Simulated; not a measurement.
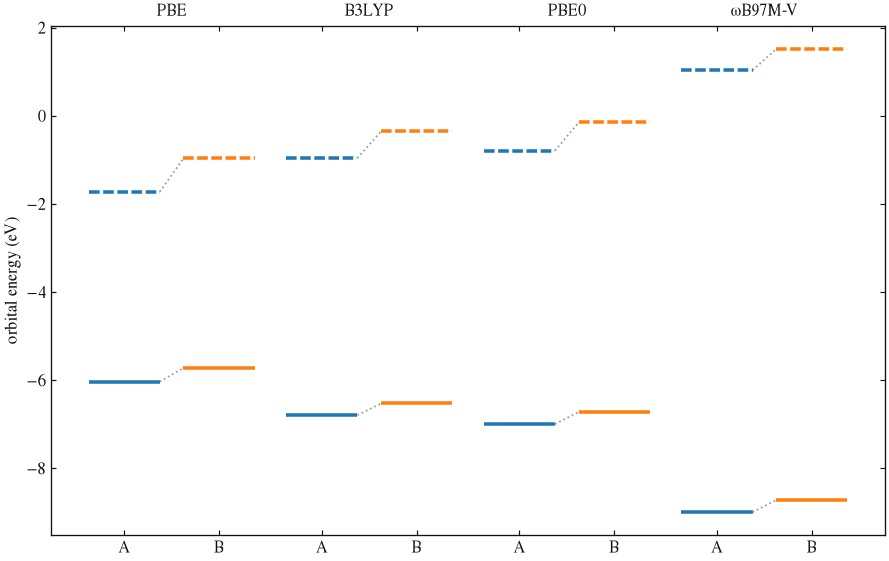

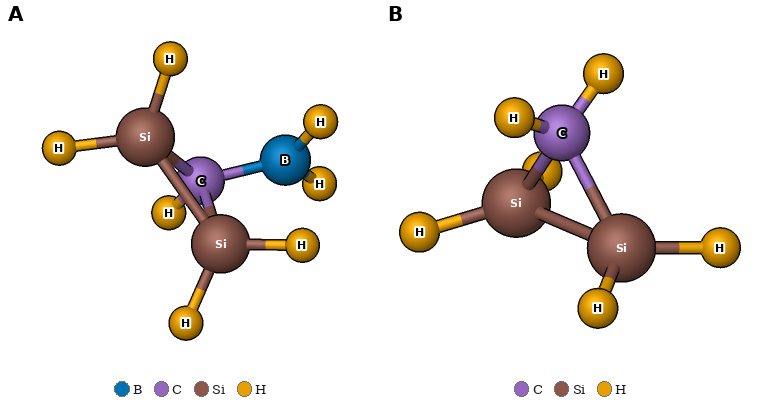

One change: A, CH₇BSi₂ (SMILES BC1[SiH2][SiH2]1), becomes B, CH₆Si₂ (SMILES C1[SiH2][SiH2]1). BH₂ on C is replaced by H. HOMO (solid) and LUMO (dashed) computed in def2-TZVPP at PBE0-D4/def2-TZVP geometries, both minima by their frequencies, gas phase. Empty levels above zero depend strongly on the basis.

### What does the change do to HOMO and LUMO?

PBE: the HOMO rises by 0.31 eV, the LUMO rises by 0.76 eV, and the separation goes from 4.31 to 4.76 eV. B3LYP: the HOMO rises by 0.27 eV, the LUMO rises by 0.61 eV, and the separation goes from 5.83 to 6.18 eV. PBE0: the HOMO rises by 0.27 eV, the LUMO rises by 0.64 eV, and the separation goes from 6.21 to 6.57 eV. ωB97M-V: the HOMO rises by 0.27 eV, the LUMO rises by 0.48 eV, and the separation goes from 10.03 to 10.24 eV.

### Do the functionals agree on the effect?

They agree on the direction for both levels; the HOMO shift lies between 0.27 and 0.31 eV and the LUMO shift between 0.48 and 0.76 eV, while the separations themselves differ by up to 5.7 eV between functionals.
